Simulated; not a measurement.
Input

```
crystal:
  periodic: [false, false, false]
  atoms:
    - { symbol: C, position_ang: [-0.9836, -1.6695, 0.1884] }
    - { symbol: O, position_ang: [-0.4377, -0.3804, 0.508] }
    - { symbol: C, position_ang: [0.3217, 0.3425, -0.4064] }
    - { symbol: O, position_ang: [0.77736, 1.50915, -0.19301] }
    - { symbol: Al, position_ang: [0.56253, -0.35575, -2.23078] }
    - { symbol: H, position_ang: [-0.2468, -2.3503, -0.083] }
    - { symbol: H, position_ang: [-1.5791, -1.9956, 1.0534] }
    - { symbol: H, position_ang: [-1.6864, -1.4801, -0.6887] }
    - { symbol: H, position_ang: [-0.0979, -1.82158, -2.64495] }
    - { symbol: H, position_ang: [1.37681, 0.43824, -3.32125] }
basis:
  gaussian: { orbitals: "6-31G*" }
hamiltonian:
  xc: pbe0
  dispersion: d4
relax:
  f_tol: 0.015
  max_steps: 40
output:
  orbitals: {}
```

Launched as:

```sh
dft run input.yaml --threads 1 --pin off --max-ram 2048MiB --backend cpu --events-out ev --progress --plain --runs-dir out
```

The fields are those of the relaxed geometry.

The calculation used RKS PBE0-D4/6-31G*.

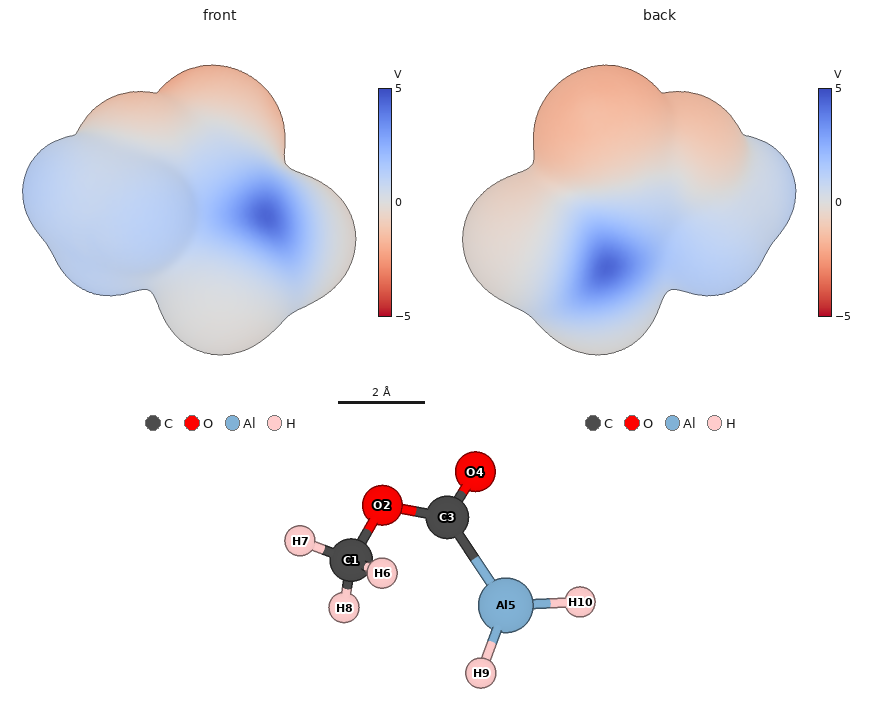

C2H5AlO2 (SMILES CO[C](=O)[AlH2]). The molecular electrostatic potential painted on the density surface at 0.002 e/bohr³, seen from the front and from behind; the colour scale runs from red (negative) to blue (positive). The bare structure is drawn below in the same view.

Describe the electrostatic potential map.

Answer. The most negative region (about −1.8 V) lies over O4, the most positive (about +4.2 V) over Al5. O4 is a likely acceptor of a hydrogen bond.

Run time: the PBE0-D4/6-31G* relaxation behind this (10 atoms in its input) took 44 s on one thread of Intel Xeon Platinum 8259CL (Skylake/Cascade Lake). The host was shared, and the program was a development build.
